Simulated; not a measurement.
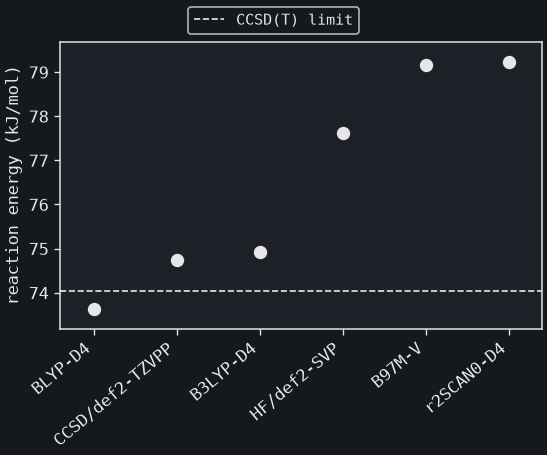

Electronic reaction energy of AlN₂H₄Br ([NH2][Al]([NH2])[Br]) + BSi₃H₉ (B[SiH2][SiH2][SiH3]) → AlSi₂N₂H₉ ([NH2][Al]([NH2])[SiH2][SiH3]) + BSiH₄Br (B[SiH2]Br) (SMILES in brackets) at several levels (functionals in def2-TZVPP unless a basis is named), isolated molecules at PBE0-D4 triple-zeta geometries, minima by their frequencies, no zero-point or thermal terms. The line is frozen-core CCSD(T) at the basis limit (MP2 extrapolated from triple and quadruple zeta, plus CCSD(T) less MP2 in a smaller set). The distance of CCSD/def2-TZVPP and HF/def2-SVP to the limit includes basis error.

### What range do the values span, the line included?

From 73.6 kJ/mol (BLYP-D4) to 79.2 kJ/mol (r2SCAN0-D4).

### What do zero-point energy and temperature add?

Zero-point change −1.0 kJ/mol; at 298.15 K and 1 bar the CCSD(T) limit plus thermal terms gives an enthalpy of reaction of 73.6 and a free energy of 69.1 kJ/mol (harmonic PBE0-D4 modes, ideal gas).

Caveats: no scalar relativity up to krypton; outer-core shells are correlated without core-valence functions, which makes the correlated values less sure; one conformer of each flexible molecule.
